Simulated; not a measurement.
```xyz
6
charge -1, multiplicity 1
C     0.5176    0.9539   -1.2954
C     0.2066    0.2286   -0.2907
C    -0.0565   -0.4231    0.8373
Cl   -1.6362   -0.2770    1.6616
H     0.3552    0.5770   -2.3079
H     0.6133   -1.0593    1.3950
```

Describe the molecule in this file.

The species is C3H2Cl(-). SMILES: `[CH-]=C=CCl`. It has no ring. Among its groups: C–Cl bond. This geometry has C1 symmetry. Coordination: 1 C bent; 1 C linear; 1 C trigonal planar.

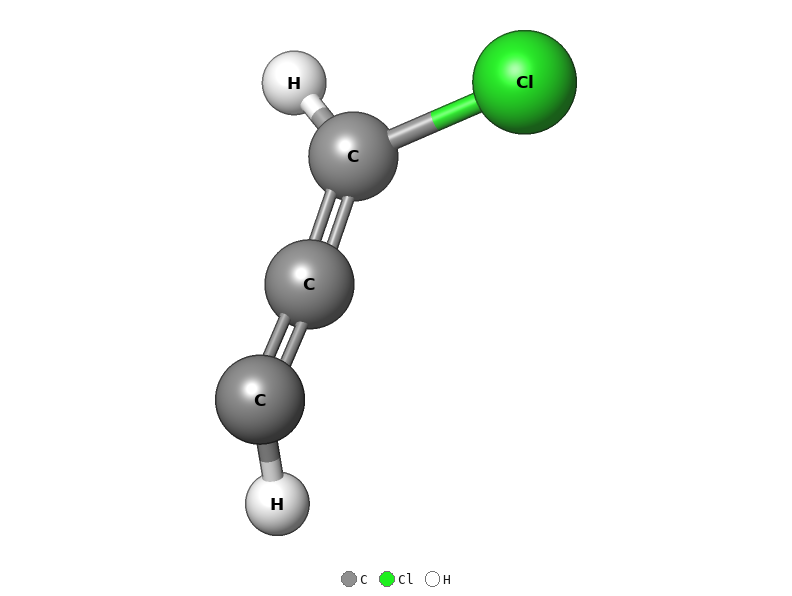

The picture comes from a calculation with the program.

Timing: a run of the r2SCAN-D4/def2-TZVPPD calculation behind this (6 atoms in its input) needed 4.7 s of wall time on 2 threads of Arm Neoverse V1. The host was shared, so the time is rough. The program was a development build.
